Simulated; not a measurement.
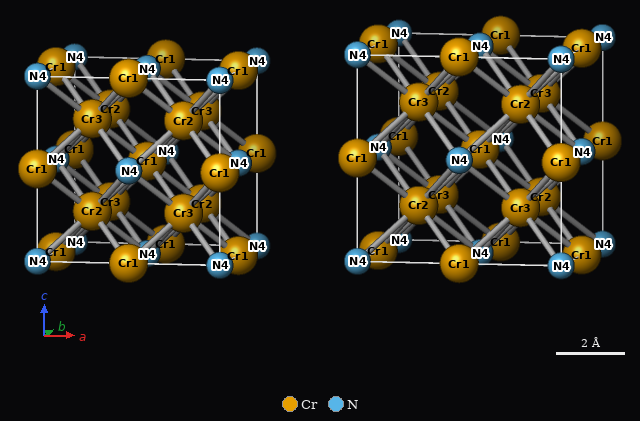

Two geometries of a crystal of Cr$_{3}$N (a generated structure, set up in Fm-3m) (coarse preliminary run), drawn at one scale. One is the start of a relaxation, the other its converged end. A ball-and-stick model of the conventional cell (4 times the calculation's cell), seen slightly off an axis. Lengths and directions refer to the drawn axes.

Computed with DFT PBE, scalar-relativistic, plane waves, PAW. (plane-wave cutoff 420 eV; k-point mesh 6 × 6 × 6; occupations gaussian; smearing width 0.1 eV; collinear spin; cell and atoms relaxed; force threshold 0.04 eV/Å; at most 70 steps)

Q: Which one is relaxed?

A: The left one is the relaxed one. After 4 accepted moves (5 points after the start) the energy has fallen by 350 meV per atom. All forces vanish by symmetry, so only the cell relaxes. Pressure: −18.71 GPa at the start and −0.12 GPa at the end. The SCF was repeated once at an unchanged geometry on a basis and grid sized afresh for the cell, which shifted the energy by 2.8 meV per atom at most. The atoms keep their places relative to the cell (all moves are under 0.005 Å). The drawn cell changes as follows: a = b = c 6.149 → 5.507 Å (−10.4 %); the volume changes by −28.2 %. Some distances before and after: Cr2–Cr3 3.074 → 2.753 Å, Cr2–N4 2.663 → 2.385 Å, Cr1–Cr2 2.663 → 2.385 Å. The space group stays Fm-3m (No. 225). The program noted that the starting moments weren't kept. The run may lie on a higher electronic state than the lowest, so the end point isn't shown to be the ground-state structure. The run took 66 s on 1 thread of Arm Neoverse V1, with other jobs on the host, peak memory 0.44 GiB.
